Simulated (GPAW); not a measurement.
# Charge redistribution in MgSc

MgSc (space group Pm3̄m, No. 221), with a = 3.593 Å. Plotted is the density by PBE in GPAW (a 450 eV cutoff and 7 × 7 × 7 k-points) minus the superposed densities of free spherical atoms, in a plane that holds the shortest Sc–Mg distance. The geometry is the one relaxed with PBE. Red marks more electrons than in the free atoms, blue fewer; grey discs hide the 0.65 Å about each nucleus in or near the plane.

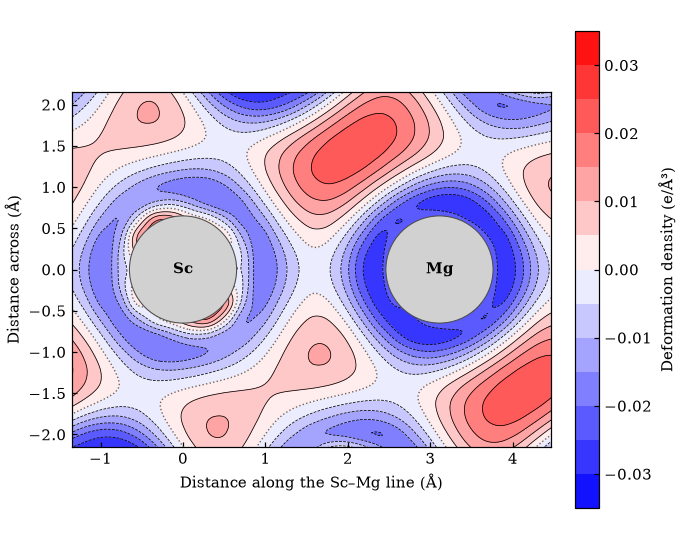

Sc and Mg are 3.11 Å apart. Halfway between them the deformation density is −0.002 e/Å³. The structure is taken as given: this run doesn't tell whether it is the form that the compound takes at room conditions.

Values given without a source come from calculations.

Cost of the run (GPAW, SCF and density, PBE, MgSc, 2 atoms, k-mesh 7×7×7, cutoff 450 eV): 6.1 s of wall time on 4 MPI ranks of Arm Neoverse V1, shared host.
